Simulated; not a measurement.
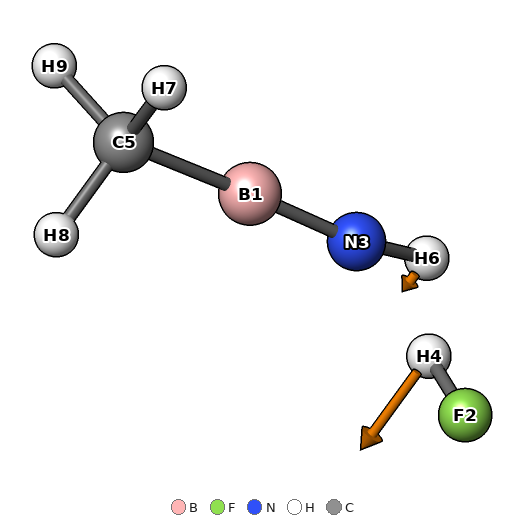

The arrows show one normal mode. Harmonic vibrations computed with RKS PBE0-D4/def2-TZVP at a stationary point of the same level.

**Estimate its harmonic wavenumber.**

631 cm⁻¹; it is mode 8 of 21 counted from the lowest.

Run time: the PBE0-D4/def2-TZVP vibrational analysis behind this (9 atoms in its input) took 90 s on 2 threads of Arm Neoverse V1. The host was shared with other jobs. The program was a development build.
